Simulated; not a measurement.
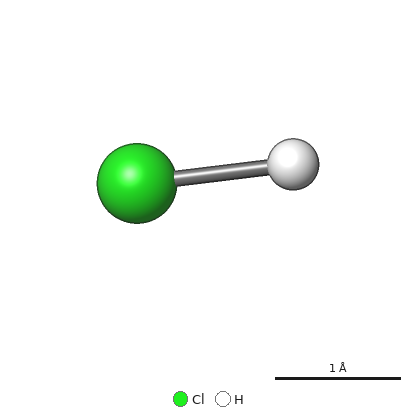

The picture shows a molecular structure as a ball-and-stick model. Every bond is drawn as one stick, whatever its order.

The computed structure is the end point of a PBE0-D4/def2-TZVP optimisation.

Describe the molecule.

The molecule is HCl. This geometry has C∞v symmetry.

The PBE0-D4/def2-TZVP relaxation behind this (2 atoms in its input) took 0.9 s of wall time on 4 threads of Arm Neoverse V1. The host was shared with other jobs. The program was a development build.
